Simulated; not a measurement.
# Al3NiPt2: from a guess to a relaxed structure, part 3 of 3

The task: take a trial cell of Al3NiPt2 to zero force and stress.

DFT PBE, scalar-relativistic, plane waves, PAW.

## (4) Relaxation on the finer mesh

The end of the coarse run is made exact in the group found at a tolerance of 0.06 Å and reduced to its primitive cell. The moments had died out, so spin is switched off.

input.yaml

```yaml
crystal:
  lattice:
    - [3.0936297052, 0.0, 0.0]
    - [0.0, 3.0936297052, 0.0]
    - [0.0, 0.0, 8.7319575235]
  atoms:
    - { symbol: Al, position: [0.0, 0.0, 0.6529639646] }
    - { symbol: Al, position: [0.0, 0.0, 0.0] }
    - { symbol: Al, position: [0.0, 0.0, 0.3470360354] }
    - { symbol: Ni, position: [0.5, 0.5, 0.5] }
    - { symbol: Pt, position: [0.5, 0.5, 0.8280180924] }
    - { symbol: Pt, position: [0.5, 0.5, 0.1719819076] }
basis:
  ecutwfc: 420
kpoints:
  mp_grid: { grid: [12, 12, 4] }
hamiltonian:
  xc: pbe
scf:
  occupations: { method: gaussian, width: 0.1 }
output:
  forces: true
  stress: true
  eigenvalues: true
relax:
  adjacent_minimum: "off"
  f_tol: 0.01
  max_steps: 80
  cell: { stress_tol: 0.05 }
```

The run is started by

```sh
dft run input.yaml --threads 1 --pin off --max-ram 2560MiB --backend cpu --events-out ev --progress --plain --runs-dir out
```

What it wrote:

```text
Warning: RAYON_NUM_THREADS=1 ignored (pool sized by the plan → 1); use --threads N
Engine: dft, x86_64-unknown-linux-gnu
Pseudopotentials: kind: paw
Pseudopotential: Al, paw, valence charge 3, recommended cutoff 420 eV (normal), Al.paw
Pseudopotential: Ni, paw, valence charge 18, recommended cutoff 420 eV (normal), Ni.paw
Pseudopotential: Pt, paw, valence charge 18, recommended cutoff 420 eV (normal), Pt.paw
Functional definition: PBE
  parameter kappa = 0.804
  parameter beta = 0.06672455060314922
  exchange = pbe_x(kappa = kappa, mu = beta*pi^2/3)
  correlation = pbe_c(beta = beta)
Crystal: 6 atoms, lattice volume = 83.570 Å³
Basis set: ecut = 420 eV, 1653 PW (Γ), exchange–correlation on 48×48×120 points (8 copies of the dense FFT grid, shifted against one another)
Bands: 38, of which v1, the nominal top of the filled ones, is band 32 counted from 1 (31 counted from 0)
Symmetry: 16 space group operations
Space group: P4/mmm (ITA 123), of the structure as read, at distance tolerance 4.4e-5 Å
k-points: 84 of 576
Non-local potential: Al, projectors of the file, l = 0: 2, l = 1: 2, l = 2: 1
Non-local potential: Ni, projectors of the file, l = 0: 3, l = 1: 2, l = 2: 3, l = 3: 1
Non-local potential: Pt, projectors of the file, l = 0: 3, l = 1: 2, l = 2: 2, l = 3: 1
PAW form: soft (Blöchl's): semilocal exchange-correlation on the pseudo side does not see the compensation charge
PAW one-centre angular grid: Al, 110 points (default); XC on 64 Gauss nodes
PAW one-centre angular grid: Ni, 590 points (default); XC on 64 Gauss nodes
PAW one-centre angular grid: Pt, 590 points (default); XC on 64 Gauss nodes
Initial density: superposition of atomic densities (neutral atoms: chi_scale 0, normalization atom), corrected by the library's trained network
Initial wavefunctions: pseudopotential atomic-orbital guess
Functional: x = pbe(κ = 0.804, μ = 0.2195149727645171), c = pbe(β = 0.06672455060314922)
SCF iter   1: F=—  HF=-32503.217138 eV  |F-HF|=—  |Δ(HF+E_count)|=         —  Δρ=4.48e-3  dr2=1.86e-2  ethr=1.77e-3  ⟨swp⟩=7.0  Hψ=13108  notcnv=0  defer=4
preconditioner: auto → Kerker (q_TF=auto, 2.603 Å⁻¹)  [metal: Δε(μ)=0.044 eV  Ē_g=7.311 eV  σ=0.100 eV  W_gap=0.24  n_scr=26 (ndim 8)  ℏωp=25.4 eV  f_vac=0.000  D(μ)=2.00/eV (n_scr^D=8)]
SCF iter   2: F=—  HF=-32503.216925 eV  |F-HF|=—  |Δ(HF+E_count)|=   2.12e-4  Δρ=1.47e-3  dr2=3.84e-3  ethr=2.95e-5  ⟨swp⟩=1.7  Hψ=4054  notcnv=0  defer=6
SCF iter   3: F=—  HF=-32503.216773 eV  |F-HF|=—  |Δ(HF+E_count)|=   1.52e-4  Δρ=7.10e-4  dr2=1.04e-3  ethr=6.10e-6  ⟨swp⟩=1.0  Hψ=3064  notcnv=0  defer=6
SCF iter   4: F=—  HF=-32503.216679 eV  |F-HF|=—  |Δ(HF+E_count)|=   9.46e-5  Δρ=1.88e-4  dr2=5.84e-5  ethr=1.65e-6  ⟨swp⟩=1.2  Hψ=3121  notcnv=0  defer=6
SCF iter   5: F=—  HF=-32503.216593 eV  |F-HF|=—  |Δ(HF+E_count)|=   8.61e-5  Δρ=4.20e-5  dr2=3.70e-6  ethr=9.28e-8  ⟨swp⟩=2.1  Hψ=4808  notcnv=0  defer=6
SCF iter   6: F=—  HF=-32503.216592 eV  |F-HF|=—  |Δ(HF+E_count)|=   3.19e-7  Δρ=1.32e-5  dr2=3.16e-7  ethr=5.88e-9  ⟨swp⟩=2.4  Hψ=4966  notcnv=0  defer=6
SCF iter   7: F=-32503.216592 eV  HF=-32503.216592 eV  |F-HF|=6.03e-8  |Δ(HF+E_count)|=   3.75e-8  Δρ=6.75e-6  dr2=6.14e-8  ethr=1.59e-10  ⟨swp⟩=7.8  Hψ=13019  notcnv=0
SCF 1 converged in 7 iterations: F = -32503.216592 eV  dr2 = 6.14e-8
relax step   1: F+E_penalty+E_count = -32503.21659211 eV  Δ(F+E_penalty+E_count) = +0.000e0 eV  max|allowed force component| = 6.355e-2 eV/Å  Δτ_max = 0.0000 Å  P = -0.123 GPa  Ω = 83.570 Å³  (7 SCF iters, dr2 threshold 1.00e-7 eV, accepted)
Crystal: 6 atoms, lattice volume = 83.480 Å³
Basis set: ecut = 420 eV, 1637 PW (Γ), exchange–correlation on 48×48×120 points (8 copies of the dense FFT grid, shifted against one another)
Initial density: handed on by an earlier stage of this run
Initial wavefunctions: those handed on with the density
iter 1 solved again at ethr=2.51e-6 eV; its pass at ethr=3.10e-3 eV (dr2=1.58e-3 eV) is discarded
SCF iter   1: F=—  HF=-32503.222378 eV  |F-HF|=—  |Δ(HF+E_count)|=         —  Δρ=1.72e-3  dr2=1.79e-3  ethr=2.51e-6  ⟨swp⟩=2.2  Hψ=16835  notcnv=0
preconditioner: auto → Kerker (q_TF=auto, 2.603 Å⁻¹)  [metal: Δε(μ)=0.013 eV  Ē_g=7.313 eV  σ=0.100 eV  W_gap=0.08  n_scr=26 (ndim 8)  ℏωp=25.4 eV  f_vac=0.000  D(μ)=2.06/eV (n_scr^D=8)]
SCF iter   2: F=—  HF=-32503.222212 eV  |F-HF|=—  |Δ(HF+E_count)|=   1.66e-4  Δρ=9.38e-4  dr2=6.43e-4  ethr=2.51e-6  ⟨swp⟩=1.0  Hψ=3192  notcnv=0
SCF iter   3: F=—  HF=-32503.222128 eV  |F-HF|=—  |Δ(HF+E_count)|=   8.44e-5  Δρ=1.21e-4  dr2=3.03e-5  ethr=1.02e-6  ⟨swp⟩=2.4  Hψ=4540  notcnv=0
SCF iter   4: F=—  HF=-32503.222053 eV  |F-HF|=—  |Δ(HF+E_count)|=   7.50e-5  Δρ=5.68e-5  dr2=3.10e-6  ethr=4.81e-8  ⟨swp⟩=1.2  Hψ=3460  notcnv=0
SCF iter   5: F=—  HF=-32503.222052 eV  |F-HF|=—  |Δ(HF+E_count)|=   6.46e-7  Δρ=2.93e-5  dr2=9.86e-7  ethr=4.91e-9  ⟨swp⟩=2.0  Hψ=5559  notcnv=0
SCF iter   6: F=-32503.222052 eV  HF=-32503.222052 eV  |F-HF|=2.76e-8  |Δ(HF+E_count)|=   8.13e-8  Δρ=4.19e-6  dr2=3.38e-8  ethr=9.52e-10  ⟨swp⟩=5.6  Hψ=12458  notcnv=0
SCF 2 converged in 6 iterations: F = -32503.222052 eV  dr2 = 3.38e-8
relax step   2: F+E_penalty+E_count = -32503.22205216 eV  Δ(F+E_penalty+E_count) = -5.460e-3 eV  max|allowed force component| = 1.156e-2 eV/Å  Δτ_max = 0.0071 Å  P = -0.002 GPa  Ω = 83.480 Å³  energy of the carried Pulay correction = +3.589e-5 eV  (6 SCF iters, dr2 threshold 6.00e-7 eV, accepted)
Crystal: 6 atoms, lattice volume = 83.463 Å³
Basis set: ecut = 420 eV, 1645 PW (Γ), exchange–correlation on 48×48×120 points (8 copies of the dense FFT grid, shifted against one another)
iter 1 solved again at ethr=1.31e-6 eV; its pass at ethr=3.10e-3 eV (dr2=8.28e-4 eV) is discarded
SCF iter   1: F=—  HF=-32503.224484 eV  |F-HF|=—  |Δ(HF+E_count)|=         —  Δρ=1.57e-3  dr2=8.90e-4  ethr=1.31e-6  ⟨swp⟩=3.0  Hψ=18301  notcnv=0
preconditioner: auto → Kerker (q_TF=auto, 2.603 Å⁻¹)  [metal: Δε(μ)=0.032 eV  Ē_g=7.312 eV  σ=0.100 eV  W_gap=0.18  n_scr=26 (ndim 8)  ℏωp=25.4 eV  f_vac=0.000  D(μ)=2.26/eV (n_scr^D=18)]
SCF iter   2: F=—  HF=-32503.224383 eV  |F-HF|=—  |Δ(HF+E_count)|=   1.01e-4  Δρ=8.55e-4  dr2=2.99e-4  ethr=1.31e-6  ⟨swp⟩=1.0  Hψ=3192  notcnv=0
SCF iter   3: F=—  HF=-32503.224264 eV  |F-HF|=—  |Δ(HF+E_count)|=   1.19e-4  Δρ=9.19e-5  dr2=8.75e-6  ethr=4.74e-7  ⟨swp⟩=2.4  Hψ=4686  notcnv=0
SCF iter   4: F=—  HF=-32503.224264 eV  |F-HF|=—  |Δ(HF+E_count)|=   3.40e-7  Δρ=4.16e-5  dr2=1.54e-6  ethr=1.39e-8  ⟨swp⟩=2.2  Hψ=4481  notcnv=0
iter 5 did not close the SCF: its close was put off for the readings that it lacked (scf_convergence_deferred on its scf_iter line)
SCF iter   5: F=-32503.224263 eV  HF=-32503.224263 eV  |F-HF|=3.04e-7  |Δ(HF+E_count)|=   2.64e-7  Δρ=1.55e-5  dr2=3.05e-7  ethr=2.44e-9  ⟨swp⟩=2.0  Hψ=4782  notcnv=0
SCF iter   6: F=-32503.224263 eV  HF=-32503.224263 eV  |F-HF|=2.33e-8  |Δ(HF+E_count)|=   3.12e-8  Δρ=3.30e-6  dr2=2.48e-8  ethr=4.84e-10  ⟨swp⟩=2.9  Hψ=10601  notcnv=0
SCF 3 converged in 6 iterations: F = -32503.224263 eV  dr2 = 2.48e-8
relax step   3: F+E_penalty+E_count = -32503.22426337 eV  Δ(F+E_penalty+E_count) = -2.211e-3 eV  max|allowed force component| = 8.605e-3 eV/Å  Δτ_max = 0.0036 Å  P = -0.038 GPa  Ω = 83.463 Å³  energy of the carried Pulay correction = +4.313e-5 eV  (6 SCF iters, dr2 threshold 6.00e-7 eV, accepted)
[... 11 lines left out ...]
relax step   4: F+E_penalty+E_count = -32503.22539373 eV  Δ(F+E_penalty+E_count) = -1.130e-3 eV  max|allowed force component| = 1.865e-2 eV/Å  Δτ_max = 0.0062 Å  P = +0.108 GPa  Ω = 83.358 Å³  energy of the carried Pulay correction = +8.523e-5 eV  (6 SCF iters, dr2 threshold 8.53e-8 eV, accepted)
[... 12 lines left out ...]
relax step   5: F+E_penalty+E_count = -32503.22592483 eV  Δ(F+E_penalty+E_count) = -5.311e-4 eV  max|allowed force component| = 3.560e-2 eV/Å  Δτ_max = 0.0076 Å  P = -0.034 GPa  Ω = 83.382 Å³  energy of the carried Pulay correction = +7.555e-5 eV  (7 SCF iters, dr2 threshold 2.18e-7 eV, accepted)
[... 11 lines left out ...]
relax step   6: F+E_penalty+E_count = -32503.22610667 eV  Δ(F+E_penalty+E_count) = -1.818e-4 eV  max|allowed force component| = 3.375e-2 eV/Å  Δτ_max = 0.0082 Å  P = +0.038 GPa  Ω = 83.324 Å³  energy of the carried Pulay correction = +9.891e-5 eV  (6 SCF iters, dr2 threshold 7.92e-8 eV, accepted)
[... 10 lines left out ...]
relax step   7: F+E_penalty+E_count = -32503.22620853 eV  Δ(F+E_penalty+E_count) = -1.019e-4 eV  max|allowed force component| = 4.928e-3 eV/Å  Δτ_max = 0.0033 Å  P = -0.001 GPa  Ω = 83.356 Å³  energy of the carried Pulay correction = +8.590e-5 eV  (6 SCF iters, dr2 threshold 7.12e-8 eV, accepted)
Basis set: ecut = 420 eV, 1607 PW (Γ), exchange–correlation on 48×48×128 points (8 copies of the dense FFT grid, shifted against one another)
Initial wavefunctions: pseudopotential atomic-orbital guess (no wavefunctions were taken with the density)
iter 1 solved again at ethr=1.36e-7 eV; its pass at ethr=3.10e-3 eV (dr2=8.58e-5 eV) is discarded
SCF iter   1: F=—  HF=-32503.226343 eV  |F-HF|=—  |Δ(HF+E_count)|=         —  Δρ=3.47e-4  dr2=2.92e-6  ethr=1.36e-7  ⟨swp⟩=3.0  Hψ=21500  notcnv=0
preconditioner: auto → Kerker (q_TF=auto, 2.604 Å⁻¹)  [metal: Δε(μ)=0.038 eV  Ē_g=7.315 eV  σ=0.100 eV  W_gap=0.21  n_scr=26 (ndim 8)  ℏωp=25.4 eV  f_vac=0.000  D(μ)=2.14/eV (n_scr^D=10)]
SCF iter   2: F=—  HF=-32503.226463 eV  |F-HF|=—  |Δ(HF+E_count)|=   1.19e-4  Δρ=1.78e-4  dr2=1.14e-6  ethr=4.64e-9  ⟨swp⟩=2.1  Hψ=5212  notcnv=0
SCF iter   3: F=—  HF=-32503.226515 eV  |F-HF|=—  |Δ(HF+E_count)|=   5.19e-5  Δρ=1.32e-5  dr2=5.29e-8  ethr=1.80e-9  ⟨swp⟩=2.1  Hψ=4510  notcnv=0
SCF iter   4: F=—  HF=-32503.226515 eV  |F-HF|=—  |Δ(HF+E_count)|=   9.27e-8  Δρ=2.87e-6  dr2=2.97e-9  ethr=8.40e-11  ⟨swp⟩=2.0  Hψ=3949  notcnv=0
SCF iter   5: F=—  HF=-32503.226515 eV  |F-HF|=—  |Δ(HF+E_count)|=   8.31e-9  Δρ=1.08e-6  dr2=6.17e-10  ethr=4.72e-12  ⟨swp⟩=2.0  Hψ=5771  notcnv=0
SCF iter   6: F=—  HF=-32503.226515 eV  |F-HF|=—  |Δ(HF+E_count)|=  7.46e-10  Δρ=2.74e-7  dr2=1.46e-10  ethr=1.00e-12  ⟨swp⟩=2.0  Hψ=3794  notcnv=0
SCF iter   7: F=-32503.226515 eV  HF=-32503.226515 eV  |F-HF|=2.18e-11  |Δ(HF+E_count)|=    0.00e0  Δρ=1.51e-7  dr2=2.72e-11  ethr=1.00e-12  ⟨swp⟩=3.4  Hψ=8961  notcnv=0
SCF 8 converged in 7 iterations: F = -32503.226515 eV  dr2 = 2.72e-11
relax step   8: F+E_penalty+E_count = -32503.22651465 eV  Δ(F+E_penalty+E_count) = -3.061e-4 eV  max|allowed force component| = 5.434e-3 eV/Å  Δτ_max = 0.0000 Å  P = +0.010 GPa  Ω = 83.356 Å³  stress off target by 4.15e-2 GPa  SCF on the basis re-selected at this cell (its energy is not comparable with the rows above)  (7 SCF iters)
basis re-selected at this cell: Δ(F+E_penalty+E_count) = -3.061e-4 eV, ΔP = +0.011 GPa vs the last step (what re-selecting the basis moved, of the pressure what is left beyond the Pulay correction that the steps carried, after the strain that the cell walked since its last selection, with what the two solves' SCF thresholds leave and, on support functions, any second-order correction that the steps lacked; it is no measure of the basis error at this ecutwfc). The dense FFT grid was sized anew with the basis: this SCF ran on 24×24×64 points, the steps before it on 24×24×60, so part of this shift can come from that change (see relax.cell in the input reference). This SCF's stress stands 4.15e-2 GPa from its target on what of the cell is left free (relax.cell.stress_tol is 5.00e-2 GPa) and its largest allowed force component is 5.43e-3 eV/Å (relax.f_tol is 1.00e-2 eV/Å): within both
SCF converged after 7 iterations
Free energy (F): -32503.226515 eV
Harris-Foulkes:  -32503.226515 eV  (|F-HF|=2.18e-11)
Internal energy: -32503.215834 eV  (E = F + TS)
E sigma→0 (E₀):  -32503.221174 eV
Entropy (-TS):   -0.010680 eV (-1.780 meV/atom)
Fermi energy:    16.039239 eV
--- Per-component energies (eV) ---
  E_band       = -770.716613
  E_kinetic    = 1639.577861
  E_local      = -8844.845893  (includes V_loc(G=0)·N_el)
  E_nonlocal   = 1065.808979
  E_hartree    = 3649.972595
  E_xc         = -732.833056
  E_vxc        = -809.003222  (∫ρ·V_xc dr)
  E_paw        = -21944.239785  (= ΣΔE_a)
  E_vpaw       = -1122.200735  (= ΣTr[D̂ρ^β])
  E_aug_tail   = 0.000908  (compensation charges beyond the density's cutoff)
  E_ewald      = -7336.657443
  E_smearing   = -0.010680  (= −TS)
  E_closure    = -0.000000  (closes the sum)
  Σ components = -32503.226515   (vs F -32503.226515, Δ=0.00e0)
--- Forces (eV/Å), atoms counted from 1 ---
  atom   1  Al    -0.00000000     0.00000000     0.00543356
  atom   2  Al    -0.00000000     0.00000000     0.00000000
  atom   3  Al     0.00000000     0.00000000    -0.00543356
  atom   4  Ni     0.00000000     0.00000000     0.00000000
  atom   5  Pt    -0.00000000     0.00000000    -0.00293762
  atom   6  Pt    -0.00000000     0.00000000     0.00293762
  max |Σ_I F_I| component: 5.42e-20 eV/Å
--- Stress (GPa, compression-positive) ---
       -0.005747       0.000000       0.000000
        0.000000      -0.005747       0.000000
        0.000000       0.000000       0.041543
  P = ⅓ Tr σ = 0.0100 GPa (0.100 kbar)
--- Band table (eV; the first three rows and the last of 84) ---
  k-point 0: bands = ["-87.1950", "-82.8989", "-82.8982", "-47.6265", "-47.6265", "-47.5641", "-37.1766", "-37.1497", "-37.1073", "-37.1073", "-37.1053", "-37.1053", "4.5596", "6.3337", "6.7188", "10.1738", "10.2743", "10.4078", "10.6602", "12.0561", "12.3641", "12.3641", "12.8620", "12.8620", "13.2105", "13.5893", "13.6654", "14.2824", "14.2824", "14.4498", "15.4073", "15.7058", "20.3189", "20.3543", "20.3543", "22.5877", "22.9659", "22.9659"]
  k-point 1: bands = ["-87.1950", "-82.8989", "-82.8982", "-47.6265", "-47.6265", "-47.5641", "-37.1766", "-37.1497", "-37.1073", "-37.1073", "-37.1053", "-37.1053", "4.6724", "5.7186", "7.4863", "9.6428", "10.4121", "10.4184", "10.6548", "12.0611", "12.3413", "12.3413", "12.9051", "12.9051", "13.2124", "13.5907", "13.6639", "14.2534", "14.2534", "14.4500", "15.2231", "16.3922", "19.5539", "20.5568", "20.5568", "21.9940", "21.9940", "22.6056"]
  k-point 2: bands = ["-87.1950", "-82.8989", "-82.8982", "-47.6265", "-47.6265", "-47.5641", "-37.1766", "-37.1498", "-37.1073", "-37.1073", "-37.1053", "-37.1053", "4.8849", "5.2836", "8.2150", "8.9916", "10.4166", "10.4536", "10.6493", "12.0619", "12.3211", "12.3211", "12.9466", "12.9466", "13.2142", "13.5921", "13.6624", "14.2233", "14.2233", "14.4502", "15.1707", "17.2483", "18.5609", "21.0334", "21.0334", "21.2402", "21.2402", "22.6261"]
  k-point 83: bands = ["-87.1937", "-82.8928", "-82.8921", "-47.6378", "-47.6378", "-47.5621", "-37.1959", "-37.1959", "-37.1936", "-37.1936", "-37.1582", "-37.1326", "8.6510", "9.0859", "9.8898", "9.8898", "10.8785", "10.8785", "11.2788", "11.3004", "12.2986", "12.5893", "12.5893", "14.3887", "14.3887", "14.8175", "14.8397", "14.9325", "14.9345", "14.9554", "14.9554", "17.1998", "17.2475", "17.5913", "17.8391", "17.8698", "17.8947", "17.8947"]
--- Relaxed structure (7 steps of the walk, 7 accepted, 1 SCFs on fresh bases) ---
  F+E_penalty+E_count = -32503.22651465 eV   max|allowed force component| = 5.434e-3 eV/Å   (the final SCF, on the basis selected at the relaxed cell)
  cell:  # Å, volume = 83.3565 Å³
    - [3.022212863249198, -3.236604780039134e-34, 0.0]
    - [-3.236604780039134e-34, 3.022212863249198, 0.0]
    - [0.0, 0.0, 9.126183410179907]
  atoms:
    - { symbol: Al, position: [-8.478960672978565e-35, -1.134851332903441e-36, 0.650626261310608] }
    - { symbol: Al, position: [7.279260692480643e-35, -5.998499902489616e-36, 0.0] }
    - { symbol: Al, position: [-7.506230959061328e-35, -1.621216189862058e-37, 0.34937373868939176] }
    - { symbol: Ni, position: [0.5, 0.5, 0.5] }
    - { symbol: Pt, position: [0.5, 0.5, 0.8253879298736789] }
    - { symbol: Pt, position: [0.5, 0.5, 0.1746120701263211] }
```

Wall time 35 s (1 thread of AMD EPYC 9R45 (Zen 5), shared host); peak memory 0.55 GiB.

The steps of the relaxation:

| step | E - E(step 1) (eV/cell) | largest force component (eV/Å) | pressure (GPa) | volume (Å³) |
| --- | --- | --- | --- | --- |
| 1 | 0.0000 | 0.0636 | -0.12 | 83.57 |
| 2 | -0.0055 | 0.0116 | 0.00 | 83.48 |
| 3 | -0.0077 | 0.0086 | -0.04 | 83.46 |
| 4 | -0.0088 | 0.0187 | 0.11 | 83.36 |
| 5 | -0.0093 | 0.0356 | -0.03 | 83.38 |
| 6 | -0.0095 | 0.0337 | 0.04 | 83.32 |
| 7 | -0.0096 | 0.0049 | 0.00 | 83.36 |
| 8 | -0.0099 | 0.0054 | 0.01 | 83.36 |

Step 1 is the start. Step 8 repeats the geometry before it on a plane-wave basis chosen anew for that cell, so its energy need not be comparable with the rows above.

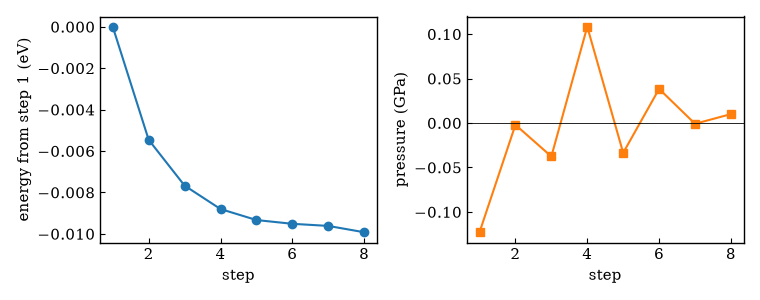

Energy and pressure along the relaxation.

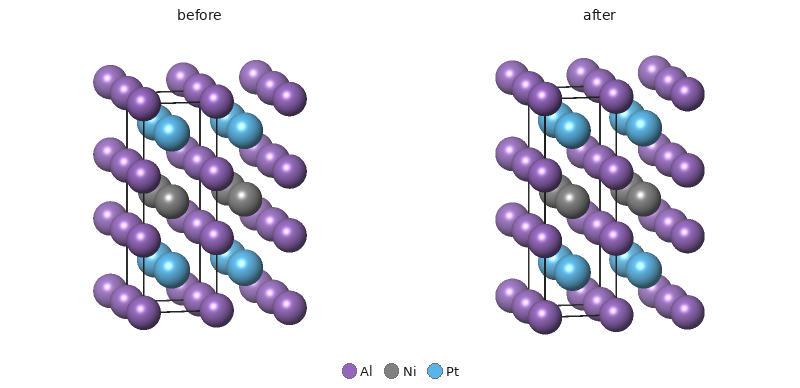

Before and after, at one scale.

|  | before | after | change |
| --- | --- | --- | --- |
| a (Å) | 3.094 | 3.022 | -2.3 % |
| b (Å) | 3.094 | 3.022 | -2.3 % |
| c (Å) | 8.732 | 9.126 | +4.5 % |
| volume (Å³/atom) | 13.93 | 13.89 | -0.3 % |
| shortest distance (Å) | 2.563 | 2.541 | -0.9 % |
| space group (0.01 Å) | P4/mmm | P4/mmm | same |

The run keeps the 16 symmetry operations of the start, so it could not have lowered the symmetry.

## (5) What came out

This closing draws on all 3 parts. Changes of volume or cell count from the first structure of part 1.

| quantity | value |
| --- | --- |
| symmetry at the end (tolerance 0.05 Å) | space group P4/mmm (No. 123) |
| conventional cell | a = 3.022 Å, b = 3.022 Å, c = 9.126 Å, α = 90.00°, β = 90.00°, γ = 90.00° |
| volume | 13.89 Å³/atom |
| energy over the elements | -0.83 eV/atom |
| gap on the mesh | none (metal) |

In words: The space group P4/mmm (No. 123) is kept, and the volume per atom shrinks by 6.5 % from the first guess. A negative formation energy is needed for stability but isn't enough; other structures and compounds were not set against it here. No finished test with a distortion of lower symmetry is shown, so the end may be a saddle point. Spin-orbit coupling is left out for Pt. A spin-polarised run here lost its starting moments, which speaks against magnetism, though one start doesn't rule it out. Other magnetic orders were not searched.
